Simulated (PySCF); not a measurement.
# Core-level calculation, with input and output: C₃H₇FSi

- system: C₃H₇FSi
- method: delta-SCF UKS SCAN, pcX-1 on the ionised atom, pcseg-1 elsewhere, spin-free X2C (PySCF 2.14.0)

Figures and captions count atoms from 1; the log counts them from 0 in places.

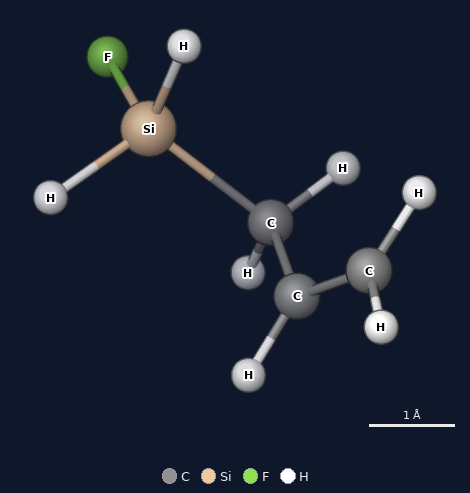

Fig. 1: The input geometry (ball-and-stick view, seen at a tilt).

**Input file**
```
{"job": {"kind": "xps", "basis": "pcX-1"}, "charge": 0, "multiplicity": 1}
C      2.154003     0.409069    -0.256777
C      1.380214     0.011532     0.757601
C      0.155886    -0.838056     0.630582
Si    -1.316697     0.298742     0.387333
F     -2.696383    -0.569042     0.413500
H      1.965630     0.083026    -1.285185
H      3.011109     1.066351    -0.092550
H      1.613415     0.374566     1.766285
H     -0.008539    -1.457729     1.526777
H      0.216367    -1.515431    -0.236954
H     -1.226242     0.970539    -0.938705
H     -1.388979     1.305087     1.484253
```

The first line tells a small driver script what to run in PySCF; the rest is the geometry in Å.

Hardware: 1 CPU thread, shared host.

Command:
```bash
OMP_NUM_THREADS=1 python <driver script> task.json out
```

**Log**
```
ground state, core basis on atom 0 (C), 119 functions
  cycle   1  E = -508.35335541  |g| = 6.21e-01
  cycle   2  E = -508.24188966  |g| = 1.01e+00
  cycle   3  E = -508.43186328  |g| = 1.34e-01
  cycle   4  E = -508.43540551  |g| = 3.35e-02
  cycle   5  E = -508.43566927  |g| = 9.19e-03
  cycle   6  E = -508.43567769  |g| = 7.06e-03
  cycle   7  E = -508.43569217  |g| = 8.41e-04
  cycle   8  E = -508.43568988  |g| = 1.53e-04
  E(ground) = -508.46755741 Eh
hole in C 1s of atom 0
  cycle   1  E = -497.19221174  |g| = 1.50e+00
  cycle   2  E = -496.33757879  |g| = 1.86e+00
[... 9 cycles left out ...]
  E(ion) = -497.79927245 Eh   <S^2> = 0.7825   hole on atom = 1.000   binding energy = 290.299 eV
ground state, core basis on atom 1 (C), 119 functions
[... 6 cycles left out ...]
  E(ground) = -508.46821433 Eh
hole in C 1s of atom 1
[... 13 cycles left out ...]
  E(ion) = -497.77518840 Eh   <S^2> = 0.8303   hole on atom = 1.000   binding energy = 290.972 eV
ground state, core basis on atom 2 (C), 119 functions
[... 6 cycles left out ...]
  E(ground) = -508.46671820 Eh
hole in C 1s of atom 2
[... 12 cycles left out ...]
  E(ion) = -497.78408183 Eh   <S^2> = 0.7675   hole on atom = 1.000   binding energy = 290.689 eV
ground state, core basis on atom 3 (Si), 131 functions
[... 7 cycles left out ...]
  E(ground) = -508.52381106 Eh
hole in Si 1s of atom 3
[... 12 cycles left out ...]
  E(ion) = -440.61750662 Eh   <S^2> = 0.7523   hole on atom = 1.000   binding energy = 1847.825 eV
hole in Si 2p of atom 3
[... 10 cycles left out ...]
  E(ion) = -504.54244617 Eh   <S^2> = 0.7512   hole on atom = 1.002   binding energy = 108.338 eV
  2p3/2 = 108.057 eV   2p1/2 = 108.683 eV
ground state, core basis on atom 4 (F), 119 functions
[... 6 cycles left out ...]
  E(ground) = -508.46736021 Eh
hole in F 1s of atom 4
  cycle   1  E = -482.10948826  |g| = 2.57e+00
  cycle   2  E = -481.56890180  |g| = 2.24e+00
  cycle   3  E = -482.73979583  |g| = 6.36e-01
  cycle   4  E = -482.88931609  |g| = 3.78e-01
  cycle   5  E = -482.97757775  |g| = 1.21e-01
  cycle   6  E = -482.98240848  |g| = 8.65e-02
  cycle   7  E = -482.98643767  |g| = 5.58e-03
  cycle   8  E = -482.98645122  |g| = 2.80e-03
  cycle   9  E = -482.98645635  |g| = 1.04e-03
  cycle  10  E = -482.98645788  |g| = 4.56e-04
  E(ion) = -483.02567494 Eh   <S^2> = 0.7562   hole on atom = 1.000   binding energy = 692.304 eV
```

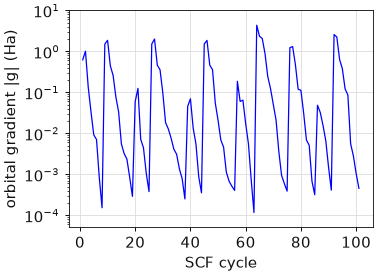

Fig. 2: Convergence of the self-consistent field: orbital gradient |g| against the SCF cycle. All cycles printed in the log are drawn one after another.

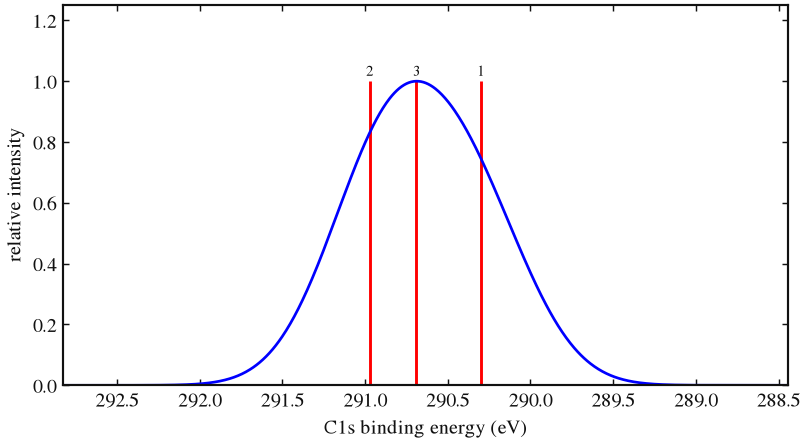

Fig. 3: C1s binding energies by ΔSCF of the atoms computed, labelled by atom number, with a Gaussian envelope of 0.8 eV full width. They run from 290.30 eV (atom 1) to 290.97 eV (atom 2).

**Results in brief**

- outcome: converged
- wall time: 30 s
- peak memory: 0.56 GiB

Hardware used: one thread of Arm Neoverse V1. The machine was shared with other jobs.
